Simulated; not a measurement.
**TaCl4: single-point calculation**

TaCl4, multiplicity 2, computed with PBE/def2-SVP, UKS, core potentials def2-SVP.

The geometry was optimised with B3LYP/def2-SVP.

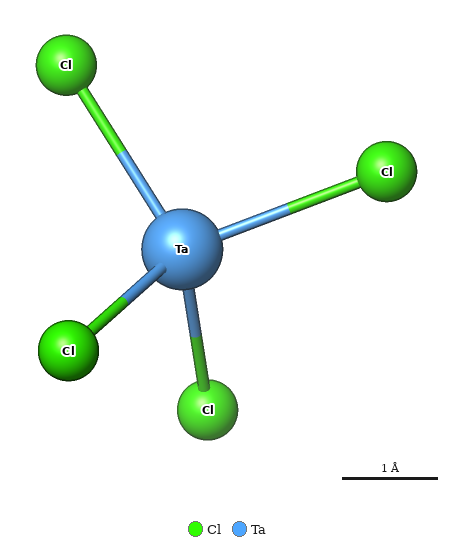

*The structure (ball-and-stick view, seen at a tilt). Sticks mark near contacts.*

Bond lengths as drawn: Cl–Ta 2.31 Å.

### The input
```yaml
crystal:
  periodic: [false, false, false]
  atoms:
    - {symbol: Cl, position_ang: [-0.809864, -2.016826, 1.328075]}
    - {symbol: Ta, position_ang: [0.263222, -0.301390, 0.216216]}
    - {symbol: Cl, position_ang: [-0.262370, -0.763075, -1.984033]}
    - {symbol: Cl, position_ang: [-0.419978, 1.544035, 1.423752]}
    - {symbol: Cl, position_ang: [2.544910, 0.030496, 0.096940]}
basis:
  gaussian:
    orbitals: def2-SVP
hamiltonian:
  xc: pbe
magnetization:
  spin_polarized: true
  initial_magnetization: 1
```

Hardware: 8 threads of Arm Neoverse V1, 24 GiB of memory available, shared host.

Launched with:
```bash
dft run molecule.yaml --threads 8 --pin off --max-ram 17400MiB --events-out events.jsonl --progress --plain --runs-dir runs
```

### What the program printed
```
Functional definition: PBE
  name "PBE"
  parameter kappa = 0.804
  parameter beta = 0.06672455060314922
  exchange = pbe_x(kappa = kappa, mu = beta*pi^2/3)
  correlation = pbe_c(beta = beta)
1084 factors; their error is unknown
mean field evaluation 1: about -51612.9637 eV, gradient 1.1e1 eV
mean field evaluation 2: about -51612.2220 eV, gradient 1.6e1 eV
mean field evaluation 4: about -51613.5390 eV, gradient 8.3e-1 eV
mean field evaluation 8: about -51613.4722 eV, gradient 1.1e-1 eV
mean field evaluation 16: about -51613.4723 eV, gradient 1.4e-5 eV
mean field evaluation 32: about -51612.8377 eV, gradient 1.8e-1 eV
mean field -51613.47226011 eV, -1896.7601206912 hartree, gradient 1.4e-5 eV, S^2 0.752656; 5 other end points of the search recorded, 0 dependent functions left out
reference -51613.47231781 eV, -1896.7601228116 hartree; 41, 40 occupied and 63, 64 virtual orbitals, 1084 factors
Total energy: -51613.47231781 eV, -1896.7601228116 hartree
```

### Results in brief

- outcome: converged
- total energy: −1896.760123 hartree
- basis functions: 104
- ⟨S²⟩: 0.753
- SCF solution under orbital rotations: stable
- wall time: 2 s (CPU time 14 s)
- peak memory: 0.27 GiB
